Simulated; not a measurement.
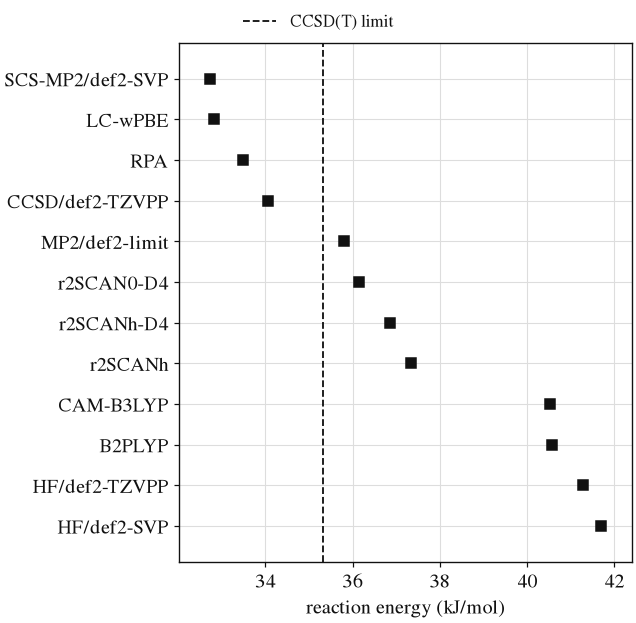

Electronic reaction energy of CH₄Cl₂Si (C[SiH](Cl)Cl) + C₂H₆ClGeN (C[N](C)[Ge][Cl]) [singlet] → CH₃Cl₃Si (C[Si](Cl)(Cl)Cl) + C₂H₇GeN (C[N](C)[GeH]) [singlet] (SMILES in brackets) at several levels (functionals in def2-TZVPP unless a basis is named), isolated molecules at PBE0-D4 triple-zeta geometries, minima by their frequencies, no zero-point or thermal terms. The line is frozen-core CCSD(T) at the basis limit (MP2 extrapolated from triple and quadruple zeta, plus CCSD(T) less MP2 in a smaller set). RPA and B2PLYP hold a correlation term that converges slowly with the basis, so part of the distance to the limit is basis error. No dispersion term is added to LC-wPBE, r2SCANh, CAM-B3LYP and B2PLYP. The distance of SCS-MP2/def2-SVP, CCSD/def2-TZVPP and HF/def2-SVP to the limit includes basis error.

What range do the values span, the line included?

From 32.7 kJ/mol (SCS-MP2/def2-SVP) to 41.7 kJ/mol (HF/def2-SVP).

Which level comes closest to the line (CCSD(T) limit), and which misses most?

Closest MP2/def2-limit (35.8 kJ/mol), against 35.3 kJ/mol; farthest HF/def2-SVP (41.7 kJ/mol).

Known limits of this run: no scalar relativity up to krypton; outer-core shells are correlated without core-valence functions, which makes the correlated values less sure; one conformer of each flexible molecule.
